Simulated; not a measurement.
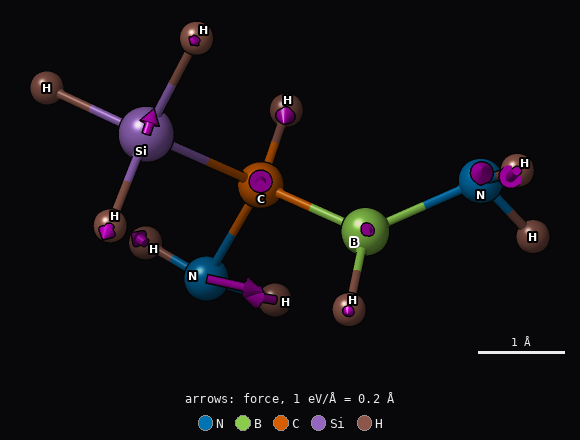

Starting geometry of CH9BN2Si with the computed forces as purple arrows. The picture is a ball-and-stick view, seen from a free direction.

The run was meant to prepare an end point of a later path (inversion) calculation, from a guessed geometry; whether the relaxed structure still is that end point isn't judged here.

Computed with RKS B3LYP-D4/6-31G*. Settings: no spin polarisation; force threshold 0.015 eV/Å; at most 40 steps.

**Is this structure relaxed? If not, where do the atoms go?**

It isn't relaxed: the largest force vector, on an N atom, is 3.50 eV/Å. The final displacements have little in common with the starting forces (cosine between the two patterns 0.11). After 18 accepted moves (19 points after the start) the energy has fallen by 168.4 kJ/mol. The largest force component goes from 2.8 to 0.0072 eV/Å. The line search rejected the trial step at point 12 of the run, counted from 0. The atom that moves furthest after the best rigid fit is an H atom (1.95 Å). By element the largest moves are H 1.95 Å, N 0.55 Å, B 0.31 Å, Si 0.29 Å, C 0.23 Å. Near-neighbour distances that change, for instance: H–N 1.115 → 1.010 Å, B–N 1.484 → 1.400 Å, H–N 1.092 → 1.018 Å, C–N 1.541 → 1.478 Å. Among the angles between lasting bonds that change: B–N–H 106.2° → 122.7°, B–N–H 110.4° → 123.9°, C–N–H 103.0° → 110.7°. Among other motions, groups turn about B–C by about 40°.

Time and hardware: the B3LYP-D4/6-31G* relaxation behind this (14 atoms in its input) took 24 s on 2 threads of AMD EPYC 9R45 (Zen 5), with a peak memory of 0.23 GiB. Launch command: `dft run input.yaml --threads 2 --pin off --max-ram 3072MiB --backend cpu --events-out ev --progress --plain --runs-dir out`. The host was shared with other jobs. The program was a development build.
